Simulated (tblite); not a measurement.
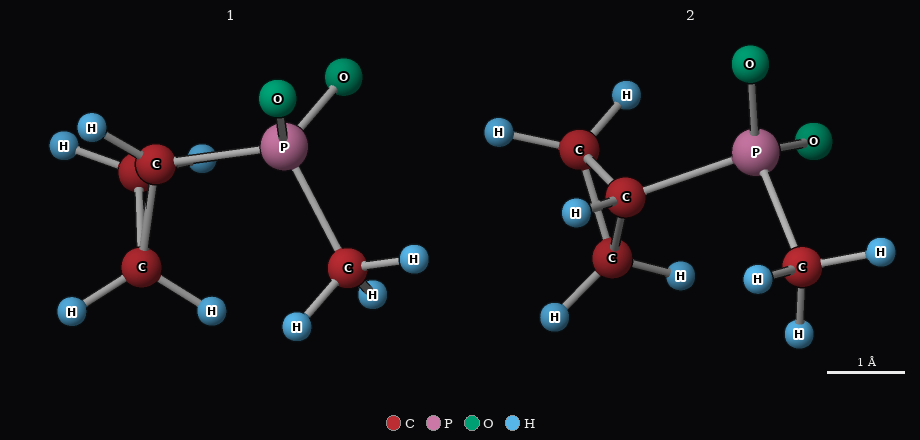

Two geometries of C₄H₈O₂P (charge −1), drawn at one scale. One is the start of a relaxation, the other its converged end. The picture is a ball-and-stick view, seen at a tilt.

Computed with GFN2-xTB geometry optimisation, gas phase (tblite 0.8.0). 

**Which of the two is the end point?**

Structure 2 is the relaxed one. The largest move after the best rigid fit is that of an H atom, 1.21 Å. Largest moves by element: H 1.21 Å, O 1.06 Å, C 0.65 Å, P 0.30 Å. Some distances before and after: O–P 1.682 → 1.491 Å, C–P 1.808 → 1.870 Å, C–H 1.119 → 1.087 Å, C–C 1.515 → 1.492 Å. Bond angles that change, for instance: C–P–C 110.0° → 98.3°, O–P–O 110.4° → 119.1°, C–C–H 112.7° → 118.0°. Groups turn about C–P by about 70°. The energy falls by 113.3 kJ/mol in 121 geometry steps.

The GFN2-xTB geometry optimisation behind this (15 atoms in its input) took 0.71 s on one thread of Arm Neoverse V1, with a peak memory of 0.18 GiB. The host was shared with other jobs.
